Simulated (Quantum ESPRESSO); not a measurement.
# LaSb (invented, zincblende type): band edges, effective masses and transport, part 4 of 6

Wanted: the gap, valleys, effective masses and constant-relaxation-time transport of LaSb (invented, zincblende type).

Quantum ESPRESSO 7.5; DFT PBE, scalar-relativistic, plane waves, GBRV ultrasoft pseudopotentials.

So far, gap on the ground-state mesh (eV): step 2 (a first look on a coarse mesh) 1.28; step 3 (relaxing the structure) 1.33. The relaxed cell has a = 7.279 Å (conventional setting).

### 5. Bands over the whole zone

Transport needs the bands over the whole zone. They are solved at fixed density on 16×16×16 points, with empty bands.

The input, nscf.in:

```
 &control
  verbosity = 'high'
    calculation='nscf',
    prefix='x',
    outdir='./tmp',
    pseudo_dir='./pseudo',
 /
 &system
  nbnd = 21
    ibrav=0,
    nat=2,
    ntyp=2,
    ecutwfc=40.0,
    ecutrho=240.0,
    occupations='fixed',
 /
 &electrons
  diago_full_acc = .true.
  diago_thr_init = 1.0d-9
    conv_thr=1.0d-12,
    mixing_beta=0.7,
    electron_maxstep=100,
 /
ATOMIC_SPECIES
 La    138.9055  La.upf
 Sb    121.7600  Sb.upf
CELL_PARAMETERS angstrom
     0.000000000    3.639672518    3.639672518
     3.639672518    0.000000000    3.639672518
     3.639672518    3.639672518    0.000000000
ATOMIC_POSITIONS crystal
 La     0.000000000   0.000000000   0.000000000
 Sb     0.250000000   0.250000000   0.250000000
K_POINTS automatic
 16 16 16 0 0 0
```

The run is started by

```bash
$ OMP_NUM_THREADS=1 mpirun -n 4 pw.x -nk 4 -in nscf.in > nscf.out
```

Output:

```text
[banner, memory and clock lines left out]
Program PWSCF v.7.5

     Atomic positions and unit cell read from directory:
     ./tmp/x.save/

     Message from routine setup:
     using ibrav=0 with symmetry is DISCOURAGED, use correct ibrav instead

     G-vector sticks info

     bravais-lattice index     =            0
     lattice parameter (alat)  =       9.7269  a.u.
     unit-cell volume          =     650.7490 (a.u.)^3
     number of atoms/cell      =            2
     number of atomic types    =            2
     number of electrons       =        26.00
     number of Kohn-Sham states=           21
     kinetic-energy cutoff     =      40.0000  Ry
     charge density cutoff     =     240.0000  Ry
     Exchange-correlation=  SLA  PW   PBX  PBC
                           (   1   4   3   4   0   0   0)

     celldm(1)=   9.726939  celldm(2)=   0.000000  celldm(3)=   0.000000
     celldm(4)=   0.000000  celldm(5)=   0.000000  celldm(6)=   0.000000

     crystal axes: (cart. coord. in units of alat)
               a(1) = (   0.000000   0.707107   0.707107 )
               a(2) = (   0.707107   0.000000   0.707107 )
               a(3) = (   0.707107   0.707107   0.000000 )

     reciprocal axes: (cart. coord. in units 2 pi/alat)
               b(1) = ( -0.707107  0.707107  0.707107 )
               b(2) = (  0.707107 -0.707107  0.707107 )
               b(3) = (  0.707107  0.707107 -0.707107 )

     PseudoPot. # 1 for La read from file:
     ./pseudo/La.upf
     Pseudo is Ultrasoft + core correction, Zval = 11.0
     Using radial grid of  995 points,  8 beta functions with:
                l(1) =   0
                l(2) =   0
                l(3) =   1
                l(4) =   1
                l(5) =   2
                l(6) =   2
                l(7) =   3
                l(8) =   3
     Q(r) pseudized with  8 coefficients,  rinner =    1.700   1.700   1.700
                                                       1.700   1.700   1.700
                                                       1.700

     PseudoPot. # 2 for Sb read from file:
     ./pseudo/Sb.upf
     Pseudo is Ultrasoft + core correction, Zval = 15.0
     Using radial grid of  891 points,  6 beta functions with:
                l(1) =   0
                l(2) =   0
                l(3) =   1
                l(4) =   1
                l(5) =   2
                l(6) =   2
     Q(r) pseudized with  8 coefficients,  rinner =    1.350   1.350   1.350
                                                       1.350   1.350

     atomic species   valence    mass     pseudopotential
     La               11.00   138.90550     La( 1.00)
     Sb               15.00   121.76000     Sb( 1.00)

     24 Sym. Ops. (no inversion) found

   Cartesian axes

     site n.     atom                  positions (alat units)
         1        La     tau(   1) = (   0.0000000   0.0000000   0.0000000  )
         2        Sb     tau(   2) = (   0.3535534   0.3535534   0.3535534  )

   Crystallographic axes

     site n.     atom                  positions (cryst. coord.)
         1        La     tau(   1) = (  0.0000000  0.0000000  0.0000000  )
         2        Sb     tau(   2) = (  0.2500000  0.2500000  0.2500000  )

     number of k points=   145
                       cart. coord. in units 2pi/alat
        k(    1) = (   0.0000000   0.0000000   0.0000000), wk =   0.0004883
        k(    2) = (   0.0441942   0.0441942  -0.0441942), wk =   0.0039062
        k(    3) = (   0.0883883   0.0883883  -0.0883883), wk =   0.0039062
        k(    4) = (   0.1325825   0.1325825  -0.1325825), wk =   0.0039062
        k(    5) = (   0.1767767   0.1767767  -0.1767767), wk =   0.0039062
        k(    6) = (   0.2209709   0.2209709  -0.2209709), wk =   0.0039062
        [...]

                       cryst. coord.
        k(    1) = (   0.0000000   0.0000000   0.0000000), wk =   0.0004883
        k(    2) = (   0.0000000   0.0000000   0.0625000), wk =   0.0039062
        k(    3) = (   0.0000000   0.0000000   0.1250000), wk =   0.0039062
        k(    4) = (   0.0000000   0.0000000   0.1875000), wk =   0.0039062
        k(    5) = (   0.0000000   0.0000000   0.2500000), wk =   0.0039062
        k(    6) = (  -0.0000000  -0.0000000   0.3125000), wk =   0.0039062
        [...]

     Dense  grid:    40821 G-vectors     FFT dimensions: (  48,  48,  48)

     Smooth grid:    22219 G-vectors     FFT dimensions: (  40,  40,  40)

     Dynamical RAM for                 wfc:       0.89 MB

     Dynamical RAM for     wfc (w. buffer):       0.89 MB

     Dynamical RAM for           str. fact:       1.25 MB

     Dynamical RAM for           local pot:       0.00 MB

     Dynamical RAM for          nlocal pot:       2.12 MB

     Dynamical RAM for                qrad:       5.97 MB

     Dynamical RAM for          rho,v,vnew:       4.40 MB

     Dynamical RAM for           G-vectors:       2.51 MB

     Dynamical RAM for          h,s,v(r/c):       0.08 MB

     Dynamical RAM for          <psi|beta>:       0.02 MB

     Dynamical RAM for                 psi:       1.78 MB

     Dynamical RAM for                hpsi:       1.78 MB

     Dynamical RAM for                spsi:       1.78 MB

     Dynamical RAM for      wfcinit/wfcrot:       1.79 MB

     Dynamical RAM for           addusdens:      87.05 MB

     Check: negative core charge=   -0.000004

     The potential is recalculated from file :
     ./tmp/x.save/charge-density

     negative rho (up, down):  5.119E-02 0.000E+00
     Starting wfcs are   29 randomized atomic wfcs

     Band Structure Calculation
     Davidson diagonalization with overlap

     Computing kpt #:     1  of    37 on this pool

     Computing kpt #:     2  of    37 on this pool

     Computing kpt #:     3  of    37 on this pool

     Computing kpt #:     4  of    37 on this pool

     Computing kpt #:     5  of    37 on this pool

     Computing kpt #:     6  of    37 on this pool

     Computing kpt #:     7  of    37 on this pool

     Computing kpt #:     8  of    37 on this pool

     Computing kpt #:     9  of    37 on this pool

     Computing kpt #:    10  of    37 on this pool

     Computing kpt #:    11  of    37 on this pool

     Computing kpt #:    12  of    37 on this pool

     Computing kpt #:    13  of    37 on this pool

     Computing kpt #:    14  of    37 on this pool

     Computing kpt #:    15  of    37 on this pool

     Computing kpt #:    16  of    37 on this pool

[...]
Computing kpt #:    30  of    37 on this pool

     Computing kpt #:    31  of    37 on this pool

     Computing kpt #:    32  of    37 on this pool

     Computing kpt #:    33  of    37 on this pool

     Computing kpt #:    34  of    37 on this pool

     Computing kpt #:    35  of    37 on this pool

     Computing kpt #:    36  of    37 on this pool

     Computing kpt #:    37  of    37 on this pool

     ethr =  1.00E-09,  avg # of iterations = 45.4

     End of band structure calculation

          k = 0.0000 0.0000 0.0000 (  2733 PWs)   bands (ev):

   -27.0885 -21.4201 -21.4201 -21.4201 -21.4035 -21.4035 -10.6952 -10.6952
   -10.6952  -2.2620   4.6224   4.6224   4.6224   7.2166   7.8584   7.8584
     7.8584   7.9422   7.9422   7.9422   8.0129

          k = 0.0442 0.0442-0.0442 (  2737 PWs)   bands (ev):

   -27.0885 -21.4201 -21.4201 -21.4199 -21.4035 -21.4035 -10.7001 -10.6959
   -10.6959  -2.2453   4.5833   4.6358   4.6358   7.2726   7.8436   7.8436
     7.8565   7.9301   7.9301   7.9424   8.0258

          k = 0.0884 0.0884-0.0884 (  2755 PWs)   bands (ev):

   -27.0882 -21.4200 -21.4200 -21.4193 -21.4035 -21.4035 -10.7139 -10.6977
   -10.6977  -2.1977   4.4893   4.6737   4.6737   7.4020   7.8009   7.8009
     7.8515   7.9182   7.9182   7.9428   8.0488

          k = 0.1326 0.1326-0.1326 (  2767 PWs)   bands (ev):

   -27.0878 -21.4199 -21.4199 -21.4184 -21.4035 -21.4035 -10.7344 -10.7004
   -10.7004  -2.1269   4.3865   4.7289   4.7289   7.5308   7.7525   7.7525
     7.8451   7.9148   7.9148   7.9436   8.0760

     [... levels at further points cut ...]
          k =-0.7071 0.3536 0.0000 (  2780 PWs)   bands (ev):

   -27.0853 -21.4190 -21.4187 -21.4132 -21.4036 -21.4033 -10.8108 -10.7496
   -10.7356  -1.6825   4.5320   4.5956   5.5407   6.8491   7.6977   7.7931
     7.8445   7.8904   7.9407   8.0091   8.0345

     highest occupied, lowest unoccupied level (ev):     5.5407    6.8491

     XML data file, pseudopotentials, collected wavefunctions
```

It took 22 s on 4 MPI ranks of AMD EPYC 7R13 (Zen 3), shared host; peak memory 0.15 GiB; 87 s of CPU time.

This step gave:

| Property | Result |
| --- | --- |
| gap on the band mesh | 1.308 eV |

### 6. Bands along a path

Eigenvalues along a path through the zone show the dispersion between the points of the mesh.

A path through the symmetry points, for the eye.

bands.in, as its differences from nscf.in of step 5:

```diff
@@ -2,3 +2,3 @@
   verbosity = 'high'
-    calculation='nscf',
+    calculation='bands',
     prefix='x',
@@ -33,3 +33,12 @@
  Sb     0.250000000   0.250000000   0.250000000
-K_POINTS automatic
- 16 16 16 0 0 0
+K_POINTS crystal
+ 50
+   0.000000000  0.000000000  0.000000000 1
+  -0.062500000 -0.062500000  0.000000000 1
+  -0.125000000 -0.125000000  0.000000000 1
+  -0.187500000 -0.187500000  0.000000000 1
+  -0.250000000 -0.250000000  0.000000000 1
+  -0.312500000 -0.312500000  0.000000000 1
+  -0.375000000 -0.375000000  0.000000000 1
+  -0.437500000 -0.437500000  0.000000000 1
+      [... 42 more points cut here ...]
```

The run is started by

```bash
$ OMP_NUM_THREADS=1 mpirun -n 4 pw.x -nk 4 -in bands.in > bands.out
```

Output:

```text
[banner, memory and clock lines left out]
Program PWSCF v.7.5

     Atomic positions and unit cell read from directory:
     ./tmp/x.save/

     Message from routine setup:
     using ibrav=0 with symmetry is DISCOURAGED, use correct ibrav instead

     G-vector sticks info

     bravais-lattice index     =            0
     lattice parameter (alat)  =       9.7269  a.u.
     unit-cell volume          =     650.7490 (a.u.)^3
     number of atoms/cell      =            2
     number of atomic types    =            2
     number of electrons       =        26.00
     number of Kohn-Sham states=           21
     kinetic-energy cutoff     =      40.0000  Ry
     charge density cutoff     =     240.0000  Ry
     Exchange-correlation=  SLA  PW   PBX  PBC
                           (   1   4   3   4   0   0   0)

     celldm(1)=   9.726939  celldm(2)=   0.000000  celldm(3)=   0.000000
     celldm(4)=   0.000000  celldm(5)=   0.000000  celldm(6)=   0.000000

     crystal axes: (cart. coord. in units of alat)
               a(1) = (   0.000000   0.707107   0.707107 )
               a(2) = (   0.707107   0.000000   0.707107 )
               a(3) = (   0.707107   0.707107   0.000000 )

     reciprocal axes: (cart. coord. in units 2 pi/alat)
               b(1) = ( -0.707107  0.707107  0.707107 )
               b(2) = (  0.707107 -0.707107  0.707107 )
               b(3) = (  0.707107  0.707107 -0.707107 )

     PseudoPot. # 1 for La read from file:
     ./pseudo/La.upf
     Pseudo is Ultrasoft + core correction, Zval = 11.0
     Using radial grid of  995 points,  8 beta functions with:
                l(1) =   0
                l(2) =   0
                l(3) =   1
                l(4) =   1
                l(5) =   2
                l(6) =   2
                l(7) =   3
                l(8) =   3
     Q(r) pseudized with  8 coefficients,  rinner =    1.700   1.700   1.700
                                                       1.700   1.700   1.700
                                                       1.700

     PseudoPot. # 2 for Sb read from file:
     ./pseudo/Sb.upf
     Pseudo is Ultrasoft + core correction, Zval = 15.0
     Using radial grid of  891 points,  6 beta functions with:
                l(1) =   0
                l(2) =   0
                l(3) =   1
                l(4) =   1
                l(5) =   2
                l(6) =   2
     Q(r) pseudized with  8 coefficients,  rinner =    1.350   1.350   1.350
                                                       1.350   1.350

     atomic species   valence    mass     pseudopotential
     La               11.00   138.90550     La( 1.00)
     Sb               15.00   121.76000     Sb( 1.00)

     24 Sym. Ops. (no inversion) found

   Cartesian axes

     site n.     atom                  positions (alat units)
         1        La     tau(   1) = (   0.0000000   0.0000000   0.0000000  )
         2        Sb     tau(   2) = (   0.3535534   0.3535534   0.3535534  )

   Crystallographic axes

     site n.     atom                  positions (cryst. coord.)
         1        La     tau(   1) = (  0.0000000  0.0000000  0.0000000  )
         2        Sb     tau(   2) = (  0.2500000  0.2500000  0.2500000  )

     number of k points=    50
                       cart. coord. in units 2pi/alat
        k(    1) = (   0.0000000   0.0000000   0.0000000), wk =   0.0400000
        k(    2) = (   0.0000000   0.0000000  -0.0883883), wk =   0.0400000
        k(    3) = (   0.0000000   0.0000000  -0.1767767), wk =   0.0400000
        k(    4) = (  -0.0000000  -0.0000000  -0.2651650), wk =   0.0400000
        k(    5) = (   0.0000000   0.0000000  -0.3535534), wk =   0.0400000
        k(    6) = (   0.0000000   0.0000000  -0.4419417), wk =   0.0400000
        [...]

                       cryst. coord.
        k(    1) = (   0.0000000   0.0000000   0.0000000), wk =   0.0400000
        k(    2) = (  -0.0625000  -0.0625000   0.0000000), wk =   0.0400000
        k(    3) = (  -0.1250000  -0.1250000   0.0000000), wk =   0.0400000
        k(    4) = (  -0.1875000  -0.1875000  -0.0000000), wk =   0.0400000
        k(    5) = (  -0.2500000  -0.2500000   0.0000000), wk =   0.0400000
        k(    6) = (  -0.3125000  -0.3125000   0.0000000), wk =   0.0400000
        [...]

     Dense  grid:    40821 G-vectors     FFT dimensions: (  48,  48,  48)

     Smooth grid:    22219 G-vectors     FFT dimensions: (  40,  40,  40)

     Dynamical RAM for                 wfc:       0.89 MB

     Dynamical RAM for     wfc (w. buffer):       0.89 MB

     Dynamical RAM for           str. fact:       1.25 MB

     Dynamical RAM for           local pot:       0.00 MB

     Dynamical RAM for          nlocal pot:       2.12 MB

     Dynamical RAM for                qrad:       5.97 MB

     Dynamical RAM for          rho,v,vnew:       4.40 MB

     Dynamical RAM for           G-vectors:       2.51 MB

     Dynamical RAM for          h,s,v(r/c):       0.08 MB

     Dynamical RAM for          <psi|beta>:       0.02 MB

     Dynamical RAM for                 psi:       1.78 MB

     Dynamical RAM for                hpsi:       1.78 MB

     Dynamical RAM for                spsi:       1.78 MB

     Dynamical RAM for      wfcinit/wfcrot:       1.79 MB

     Dynamical RAM for           addusdens:      87.05 MB

     Check: negative core charge=   -0.000004

     The potential is recalculated from file :
     ./tmp/x.save/charge-density

     negative rho (up, down):  5.119E-02 0.000E+00
     Starting wfcs are   29 randomized atomic wfcs

     Band Structure Calculation
     Davidson diagonalization with overlap

     Computing kpt #:     1  of    13 on this pool

     Computing kpt #:     2  of    13 on this pool

     Computing kpt #:     3  of    13 on this pool

     Computing kpt #:     4  of    13 on this pool

     Computing kpt #:     5  of    13 on this pool

     Computing kpt #:     6  of    13 on this pool

     Computing kpt #:     7  of    13 on this pool

     Computing kpt #:     8  of    13 on this pool

     Computing kpt #:     9  of    13 on this pool

     Computing kpt #:    10  of    13 on this pool

     Computing kpt #:    11  of    13 on this pool

     Computing kpt #:    12  of    13 on this pool

     Computing kpt #:    13  of    13 on this pool

     ethr =  1.00E-09,  avg # of iterations = 44.4

     End of band structure calculation

          k = 0.0000 0.0000 0.0000 (  2733 PWs)   bands (ev):

   -27.0885 -21.4201 -21.4201 -21.4201 -21.4035 -21.4035 -10.6952 -10.6952
   -10.6952  -2.2620   4.6224   4.6224   4.6224   7.2166   7.8584   7.8584
     7.8584   7.9422   7.9422   7.9422   8.0129

          k = 0.0000 0.0000-0.0884 (  2737 PWs)   bands (ev):

   -27.0884 -21.4200 -21.4200 -21.4198 -21.4035 -21.4034 -10.7004 -10.6968
   -10.6968  -2.2397   4.5594   4.6464   4.6464   7.2900   7.8084   7.8612
     7.8612   7.9129   7.9440   7.9440   7.9946

          k = 0.0000 0.0000-0.1768 (  2766 PWs)   bands (ev):

   -27.0881 -21.4199 -21.4199 -21.4191 -21.4035 -21.4034 -10.7149 -10.7011
   -10.7011  -2.1762   4.4067   4.7174   4.7174   7.4433   7.6557   7.8680
     7.8680   7.8778   7.9495   7.9495   7.9748

          k =-0.0000-0.0000-0.2652 (  2778 PWs)   bands (ev):

   -27.0875 -21.4197 -21.4197 -21.4181 -21.4036 -21.4034 -10.7364 -10.7076
   -10.7076  -2.0813   4.2302   4.8324   4.8324   7.3875   7.6324   7.8522
     7.8753   7.8753   7.9588   7.9588   7.9659

     [... levels at further points cut ...]
          k = 0.0000 0.0000-0.7071 (  2778 PWs)   bands (ev):

   -27.0853 -21.4187 -21.4187 -21.4135 -21.4038 -21.4031 -10.8248 -10.7352
   -10.7352  -1.6826   3.8621   5.5202   5.5202   6.9193   7.7104   7.8122
     7.8577   7.8577   7.9605   7.9979   7.9979

     XML data file, pseudopotentials, collected wavefunctions
```

Wall time 8.8 s (4 MPI ranks); peak memory 0.15 GiB.

The electronic bands at the labelled points (eV, zero at the Fermi or highest occupied level of the dense run; v1 is the highest filled band, c1 the lowest empty one):

| point | v3 | v2 | v1 | c1 | c2 | c3 | c4 |
| --- | --- | --- | --- | --- | --- | --- | --- |
| Γ | -0.92 | -0.92 | -0.92 | 1.68 | 2.32 | 2.32 | 2.32 |
| X | -1.68 | -0.02 | -0.02 | 1.38 | 2.17 | 2.27 | 2.32 |
| U | -1.34 | -0.44 | -0.21 | 1.36 | 2.22 | 2.23 | 2.32 |
| jump to K | -1.34 | -0.44 | -0.21 | 1.36 | 2.22 | 2.23 | 2.32 |
| Γ | -0.92 | -0.92 | -0.92 | 1.68 | 2.32 | 2.32 | 2.32 |
| L | -1.21 | -0.61 | -0.61 | 2.12 | 2.21 | 2.22 | 2.22 |
| W | -1.01 | -0.94 | 0.00 | 1.31 | 2.16 | 2.25 | 2.30 |
| X | -1.68 | -0.02 | -0.02 | 1.38 | 2.17 | 2.27 | 2.32 |

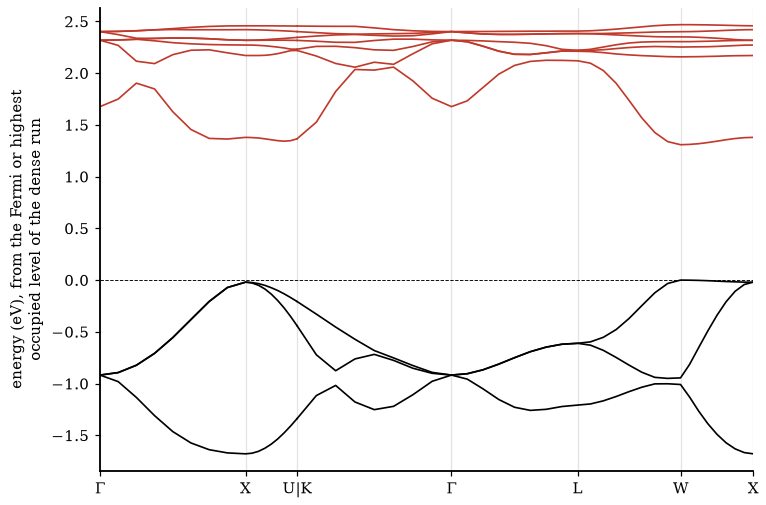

Electronic bands along the path; lines of filled and empty bands in two colours.

The path shows a direct gap of 1.31 eV (valence top at W, conduction bottom at W).

[end of part 4 of 6]

[Launcher and loader lines and one remark on files are left out of these logs.]

[Logs are printed without paths, hosts, clocks, repeated set-up lines and the standing remarks that a program may print on its own settings, such as how far it seeks lower states.]

[Hosts, paths, dates, database ids (printed as entryN), source tags and the programs' standing remarks are cut or masked in the printed files.]
